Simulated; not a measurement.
**C$_{4}$H$_{10}$N$_{2}$: frequency calculation**

C$_{4}$H$_{10}$N$_{2}$, SMILES C1CNCCN1, computed with MP2/6-31G*, RHF.

The geometry was optimised with MP2/6-31G*. Figures and captions count atoms from 1; the log counts them from 0 in places.

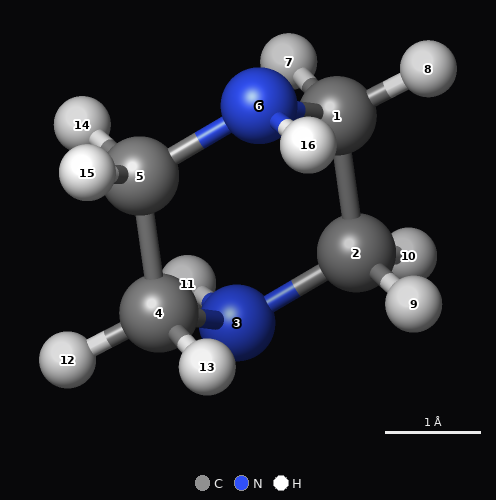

**Figure 1.** The input geometry (ball-and-stick view, seen at a tilt; atoms are numbered from 1 in the order of the input).

Input file:
```yaml
crystal:
  periodic: [false, false, false]
  atoms:
    - {symbol: C, position_ang: [1.426384, 0.044922, 0.072866]}
    - {symbol: C, position_ang: [0.648609, -1.271934, 0.058179]}
    - {symbol: N, position_ang: [-0.652106, -1.168312, -0.613695]}
    - {symbol: C, position_ang: [-1.426383, -0.044922, -0.072866]}
    - {symbol: C, position_ang: [-0.648607, 1.271934, -0.058179]}
    - {symbol: N, position_ang: [0.652107, 1.168312, 0.613695]}
    - {symbol: H, position_ang: [1.710969, 0.309735, -0.954832]}
    - {symbol: H, position_ang: [2.353778, -0.050041, 0.650588]}
    - {symbol: H, position_ang: [0.457234, -1.591865, 1.091763]}
    - {symbol: H, position_ang: [1.228285, -2.068155, -0.424365]}
    - {symbol: H, position_ang: [-0.487195, -0.995590, -1.607665]}
    - {symbol: H, position_ang: [-2.353776, 0.050041, -0.650588]}
    - {symbol: H, position_ang: [-1.710968, -0.309735, 0.954832]}
    - {symbol: H, position_ang: [-0.457233, 1.591865, -1.091763]}
    - {symbol: H, position_ang: [-1.228284, 2.068155, 0.424365]}
    - {symbol: H, position_ang: [0.487197, 0.995590, 1.607665]}
basis:
  gaussian:
    orbitals: "6-31G*"
correlation:
  method: mp2
phonons:
  temperatures:
    t_min: 298.15
    t_max: 298.15
    t_step: 1
```

Run as:
```bash
dft run molecule.yaml --threads 4 --pin off --max-ram 12180MiB --events-out events.jsonl --progress --plain --runs-dir runs
```

The program's output:
```
Functional definition: HF
  name "HF"
  exchange = exact_x
  correlation = 0
these checks for a lower state are left out or cut short: cluster_reference
1330 factors; integrals over basis functions are off by at most 3.3e-4 eV
mean field evaluation 1: about -7239.3337 eV, gradient 3.5e1 eV
mean field evaluation 2: about -7239.4553 eV, gradient 3.5e1 eV
mean field evaluation 4: about -7242.6302 eV, gradient 4.9e0 eV
mean field evaluation 8: about -7242.6886 eV, gradient 1.9e-1 eV
mean field -7242.68881874 eV, -266.1639048178 hartree, gradient 7.7e-6 eV, S^2 0.000000; 0 other end points of the search recorded, 0 dependent functions left out
6 core orbitals not correlated: weight in the atoms' cores, before any rotation towards them, 1.000 or more for the frozen orbitals, at most 0.000 for the correlated occupied ones
reference -7242.68881874 eV, -266.1639048178 hartree; 18, 18 occupied and 86, 86 virtual orbitals, 1330 factors
second order -23.04263920 eV of doubles, -0.00000000 eV of singles
the calculation of the forces begins
these checks for a lower state are left out or cut short: starts, cluster_reference, orbital_swaps, neighbouring_geometries, increment
1330 factors; integrals over basis functions are off by at most 3.3e-4 eV
mean field evaluation 16: about -7242.5613 eV, gradient 4.2e-1 eV
mean field -7242.68934406 eV, -266.1639241230 hartree, gradient 1.9e-6 eV, S^2 0.000000; 0 other end points of the search recorded, 0 dependent functions left out
[... from here on the field's lines of each further geometry are left out, up to the last ...]
6 core orbitals not correlated: weight in the atoms' cores, before any rotation towards them, 1.000 or more for the frozen orbitals, at most 0.000 for the correlated occupied ones
reference -7242.68736786 eV, -266.1638514990 hartree; 18, 18 occupied and 86, 86 virtual orbitals, 1330 factors
second order -23.04401422 eV of doubles, -0.00000000 eV of singles
the calculation of the forces begins
these checks for a lower state are left out or cut short: starts, cluster_reference, orbital_swaps, neighbouring_geometries, increment
1330 factors; integrals over basis functions are off by at most 3.3e-4 eV
mean field evaluation 224: about -7242.6901 eV, gradient 8.9e-7 eV
mean field -7242.69011428 eV, -266.1639524280 hartree, gradient 1.2e-6 eV, S^2 0.000000; 0 other end points of the search recorded, 0 dependent functions left out
6 core orbitals not correlated: weight in the atoms' cores, before any rotation towards them, 1.000 or more for the frozen orbitals, at most 0.000 for the correlated occupied ones
reference -7242.69011428 eV, -266.1639524280 hartree; 18, 18 occupied and 86, 86 virtual orbitals, 1330 factors
second order -23.04126954 eV of doubles, -0.00000000 eV of singles
the calculation of the forces begins
Total energy: -7265.73145793 eV, -267.0107061894 hartree
Atom 0 at     1.426384     0.044922     0.072866 Å, force     0.000969     0.000698    -0.000979 eV/Å
Atom 1 at     0.648609    -1.271934     0.058179 Å, force    -0.000239    -0.001130     0.001025 eV/Å
Atom 2 at    -0.652106    -1.168312    -0.613695 Å, force     0.000239     0.000206    -0.001856 eV/Å
Atom 3 at    -1.426383    -0.044922    -0.072866 Å, force    -0.000969    -0.000698     0.000979 eV/Å
Atom 4 at    -0.648607     1.271934    -0.058179 Å, force     0.000239     0.001130    -0.001025 eV/Å
Atom 5 at     0.652107     1.168312     0.613695 Å, force    -0.000239    -0.000206     0.001856 eV/Å
Atom 6 at     1.710969     0.309735    -0.954832 Å, force     0.000031    -0.000483     0.000722 eV/Å
Atom 7 at     2.353778    -0.050041     0.650588 Å, force    -0.000350    -0.000009    -0.000338 eV/Å
Atom 8 at     0.457234    -1.591865     1.091763 Å, force     0.000504     0.000167    -0.000688 eV/Å
Atom 9 at     1.228285    -2.068155    -0.424365 Å, force    -0.000190     0.000329     0.000304 eV/Å
Atom 10 at    -0.487195    -0.995590    -1.607665 Å, force    -0.000256    -0.000371     0.000577 eV/Å
Atom 11 at    -2.353776     0.050041    -0.650588 Å, force     0.000350     0.000009     0.000338 eV/Å
Atom 12 at    -1.710968    -0.309735     0.954832 Å, force    -0.000031     0.000483    -0.000722 eV/Å
Atom 13 at    -0.457233     1.591865    -1.091763 Å, force    -0.000504    -0.000167     0.000688 eV/Å
Atom 14 at    -1.228284     2.068155     0.424365 Å, force     0.000190    -0.000329    -0.000304 eV/Å
Atom 15 at     0.487197     0.995590     1.607665 Å, force     0.000256     0.000371    -0.000577 eV/Å
Dipole moment:    -0.000000    -0.000000    -0.000000 e Å
Vibrations: 260.26 260.36 422.51 447.79 482.53 596.28 818.95 844.96 853.25 873.53 913.98 983.19 1028.14 1058.95 1069.52 1172.37 1187.64 1203.68 1238.21 1300.28 1368.10 1375.00 1381.83 1400.93 1433.47 1434.53 1510.74 1513.27 1535.87 1542.62 1543.10 1545.22 3079.12 3081.20 3082.95 3083.49 3139.87 3139.91 3147.90 3148.52 3498.37 3499.08 cm⁻¹, zero-point energy 4.122564 eV
Checks for a lower state left out: cluster_reference
```

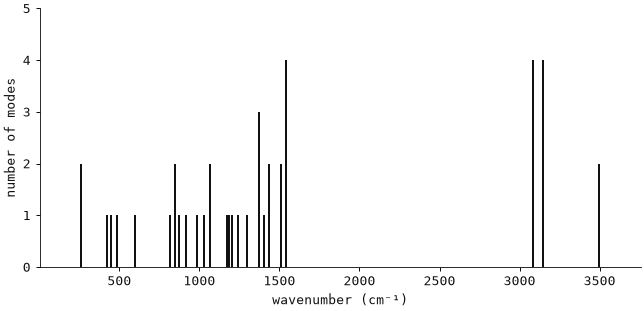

**Figure 2.** Harmonic vibrational wavenumbers from the force constants; neighbouring modes closer than 15 cm⁻¹ are counted in one stick. 42 modes from 260 to 3499 cm⁻¹, none imaginary.

Summary:

- outcome: converged
- total energy: −267.010706 hartree
- SCF energy: −266.163905 hartree
- MP2 energy: −267.010706 hartree
- correlation energy: −0.846801 hartree
- basis functions: 110
- largest force: 0.002 eV/Å
- SCF solution under orbital rotations: stable
- zero-point energy: 0.151501 hartree
- wavenumbers, lowest and highest: 260 and 3499 cm⁻¹
- hardware: 4 threads of Arm Neoverse V1, 24 GiB of memory available, shared host
- wall time: 57 s (CPU time 3.5 min)
- peak memory: 0.32 GiB
